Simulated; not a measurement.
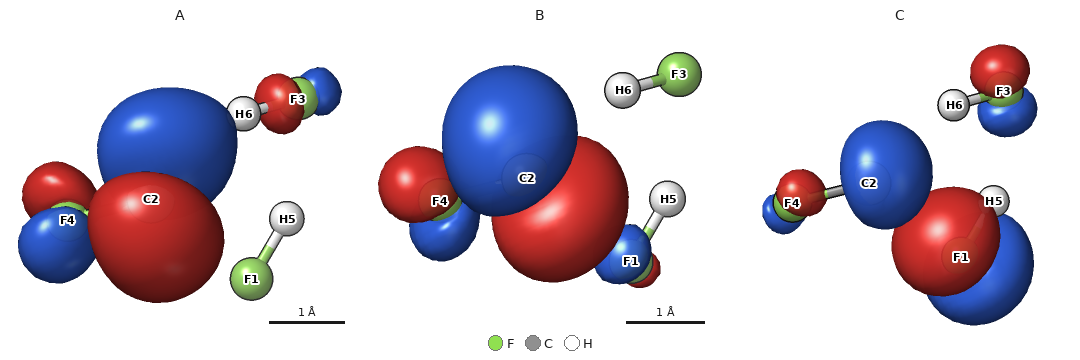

The picture shows: HF···CF···HF (doublet). Three frontier orbitals at ±0.15 Å⁻³ᐟ² (blue and red are the two phases), in no order.

The product side of a reaction path; geometry: PBE0-D4/def2-TZVP.

All numbers below come from an electronic-structure code, UKS PBE0-D4/def2-TZVPP.

```xyz
6

F     0.3155    0.7629   -1.3018
C     0.4083    0.4783    1.2124
F    -1.2518   -1.0217   -0.3295
F     1.6546    0.3522    1.2718
H    -0.3551    0.1077   -1.2748
H    -0.7713   -0.6795    0.4221
```

> Which picture is the HOMO−1, the HOMO and the LUMO? All are α orbitals.

C is the HOMO−1 (α) (−11.49 eV). It lies mainly on F1 (about 75 %) and C2 (about 15 %); largely a lone pair of F1. A is the HOMO (α) (−7.18 eV). Its weight (Hirshfeld) is mainly on C2 (about 75 %) and F4 (about 20 %). B is the LUMO (α) (−3.22 eV). Its weight (Hirshfeld) is mainly on C2 (about 75 %) and F4 (about 15 %).

> What is the gap between the highest occupied and lowest empty α orbitals?

3.96 eV between the orbital energies.

The PBE0-D4/def2-TZVPP run behind this (6 atoms in its input) needed 2.8 s of wall time on 4 threads of Arm Neoverse V1. Launch command: `dft run in.yaml --threads 4 --pin off --events-out ev --progress --plain --max-ram 9574MiB`. The host was shared with other jobs. The program was a development build.
